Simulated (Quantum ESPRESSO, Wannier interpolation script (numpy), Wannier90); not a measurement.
# Hall response of films of growing thickness, starting from W, part 2 of 2

Aim: see how the sheet conductances change as layers are added, starting from W.

Quantum ESPRESSO and Wannier90; PBE, plane waves, spinors with spin–orbit coupling; Wannier interpolation.

So far. Step 2 (Self-consistent run, Quantum ESPRESSO): The run, held to time reversal, converged; its Fermi energy lies at -0.99 eV on this program's zero. Step 7 (The state with spin–orbit coupling, Quantum ESPRESSO): The run, held to time reversal, converged; its Fermi energy lies at 2.20 eV on this program's zero.

**9. Sums over the zone**

Level of this step: Wannier interpolation of PBE plane-wave DFT on spinors with spin-orbit coupling, PseudoDojo norm-conserving fully relativistic potentials; rigid bands, intrinsic parts (Wannier interpolation script (numpy)).

The same sums are made on Wannier90's model.

File berry.in:

```
seed = w
model = wannier90
reduce_mesh = true
fermi_energy = 2.19808
temperature = 300
threads = 8
electrons = 12
meshes = 52 52 1  112 112 1  164 164 1
outer_window = -4.64 36.75
frozen_window = -4.64 4.2
broadening = 0.05
```

Run with:

```
$ python berry.py berry.in
```

Output:

```text
Wannier interpolation of Berry-phase quantities

 bands 160, functions 36, k-points 16 (4 4 1), neighbours 6
 states in the outer window: 132 to 158; frozen: 12 to 20
 subspace: Omega_I = 37.6879 A^2 [...]; least singular value of the projections 9.78e-02; [...]; share on the trial orbitals 0.9695
 total spread 47.4946 A^2
   n      centre (A)                     spread (A^2)
   1   -0.0059    0.0087    6.7599     1.1998
   2    0.0055    0.0067    6.7604     1.1996
   3   -0.4461    0.4677    5.3456     1.4113
   4    0.4206    0.4809    5.3065     1.4217
   5    0.5629    0.2330    5.1694     1.4676
   6   -0.5899    0.1155    5.1518     1.4799
[...]
sums are averaged over 32 operations of the point group (16 with time reversal)
 Fermi level of the model for 12 electrons at 300 K: 2.2178 eV (+20 meV from the typed one)
 model ready after 1 s

 anomalous Hall conductivity at the Fermi level (S/cm)
   mesh            T = 0: yz          zx          xy    |  T: yz          zx          xy       seconds   points summed
   52   52    1          0.0         0.0         0.0  |         0.0         0.0         0.0       0.9      2704
  112  112    1          0.0         0.0         0.0  |         0.0         0.0         0.0       0.7      1920
  164  164    1          0.0         0.0         0.0  |         0.0         0.0         0.0       1.2      3696
 mesh 52 52 1: spin Hall z:xy x:yz y:zx    -153.5     -14.5     -96.1; orbital    1220.4    -179.3     638.6; Nernst   0.000   0.000   0.000
 mesh 112 112 1: spin Hall z:xy x:yz y:zx    -130.8     -18.4     -99.8; orbital    1208.8    -182.4     614.7; Nernst   0.000   0.000   0.000
 mesh 164 164 1: spin Hall z:xy x:yz y:zx    -129.8     -18.3     -99.7; orbital    1208.2    -182.5     612.7; Nernst   0.000   0.000   0.000
 largest part removed by the averaging on the shifted mesh 52 52 1 (noise of model and mesh): ahc 12, shc 84, ohc 213

 at the Fermi level, T = 300 K: states below 12.000, density of states 5.374 /eV a cell
[...]
plasma energies xx yy zz (eV):    2.843    2.843    0.000
[...]
spin Hall conductivity ((hbar/e) S/cm); rows current, columns field
   x         0.0        0.0        0.0
             0.0        0.0      -18.3
             0.0       99.7        0.0
   y         0.0        0.0       18.3
             0.0        0.0        0.0
           -99.7        0.0        0.0
   z         0.0     -129.8        0.0
           129.8        0.0        0.0
             0.0        0.0        0.0
 orbital (atom-centred) Hall conductivity ((hbar/e) S/cm); rows current, columns field
   x         0.0        0.0        0.0
             0.0        0.0     -182.5
             0.0     -612.7        0.0
   y         0.0        0.0      182.5
             0.0        0.0        0.0
           612.7        0.0        0.0
   z         0.0     1208.2        0.0
         -1208.2        0.0        0.0
             0.0        0.0        0.0
[...]
done after 4 s
```

Elapsed: 4.7 s, on 8 threads of Arm Neoverse V2, shared host; peak memory 0.24 GiB.

The model follows the run's bands within 1.5 eV of the Fermi energy to 19 meV r.m.s. and 95 meV at worst, inside the 50 and 400 meV that were set as limits.

On the meshes from coarse to fine the spin Hall component z:xy at 300 K reads -0.538, -0.459 and -0.455 (hbar/e) e²/h. The last step changes it by under 1 %.

**10. The other members**

The remaining members follow the same steps, on meshes that follow the cell. Their meshes and the values on the three meshes of the zone sum are listed; a run whose values don't stand shows the reason.

```tsv
run	SCF mesh	Wannier mesh	finest sum	spin Hall value on the three meshes
3 layers of W	5×5×1	4×4×1	164×164×1	-0.411, -0.433, -0.422
4 layers of W	5×5×1	4×4×1	164×164×1	-1.043, -0.942, -0.958
5 layers of W	5×5×1	4×4×1	124×124×1	-0.243, -0.122, -0.123
```

**11. The runs together**

```tsv
run	spin Hall conductance ((hbar/e) e²/h)	miss along the path near the Fermi energy, r.m.s. (eV)
2 layers of W	-0.455	0.019
3 layers of W	-0.422	0.0167
4 layers of W	-0.958	0.0158
5 layers of W	-0.123	0.0128
```

The runs together. Table of spin Hall conductivity by shift of the Fermi energy, zero at the neutral filling; values in (hbar/e) e²/h:

```tsv
shift of the Fermi energy (eV)	2 layers of W	3 layers of W	4 layers of W	5 layers of W
-1.50	-0.275	-2.12	-0.399	-2.24
-1.25	-0.478	-0.274	-1.61	-1.38
-1.00	-0.193	-1.94	-2.32	-2.81
-0.75	-2.25	-2.79	-3.71	-6.67
-0.50	-2.82	-4.38	-5.61	-4.48
-0.25	-1.11	0.296	-1.59	-0.405
0.00	-0.455	-0.422	-0.958	-0.123
0.25	-1.02	0.132	3.33	2.5
0.50	-1.56	1.5	1.30	3.73
0.75	0.743	3.35	1.48	5.33
1.00	1.20	3.05	2.22	1.04
1.25	1.52	1.02	0.183	0.198
1.50	1.23	1.45	0.415	-1.69
```

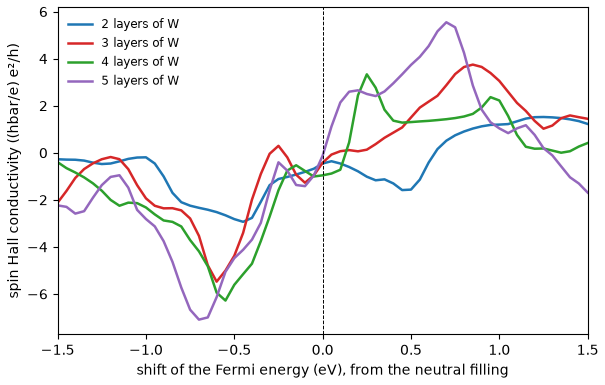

Spin Hall conductivity against shift of the Fermi energy.

**12. Outcome**

```
spin Hall conductance z:xy, 2 layers of W : -0.455 (hbar/e) e²/h, in doubt
spin Hall conductance z:xy, 3 layers of W : -0.422 (hbar/e) e²/h
spin Hall conductance z:xy, 4 layers of W : -0.958 (hbar/e) e²/h
spin Hall conductance z:xy, 5 layers of W : -0.123 (hbar/e) e²/h, in doubt
```

In words: Along the series the spin Hall conductance reads -0.455?, -0.422, -0.958 and -0.123? (hbar/e) e²/h (? marks a value in doubt); its largest size is found for 4 layers of W. The cells are built from the volumes of the elements and weren't relaxed. In doubt for 2 layers of W: the spin Hall value (on the coarsest mesh the averaging over the point group removed a part that isn't small against it). In doubt for 5 layers of W: the spin Hall value (on the coarsest mesh the averaging over the point group removed a part that isn't small against it). Only the intrinsic part is computed; wherever there are carriers, scattering adds side-jump and skew parts of either sign. The atoms were not relaxed.

[Logs and program files are shortened in this print: banners, set-up blocks, solver, clock and traceback lines can be left out without a mark of their own.]

[Logs are printed without paths, hosts, clocks, repeated set-up lines and the standing remarks that a program may print on its own settings, such as how far it seeks lower states.]

[Hosts, paths, dates, database ids (printed as entryN), source tags and the programs' standing remarks are cut or masked in the printed files.]

[Where a cell is said to come from a database of computed structures, the database is the Materials Project.]

[Lattice constants of own cells that a recipe calls measured were typed without a cited source.]

[This study's Quantum ESPRESSO runs used version 7.5.]
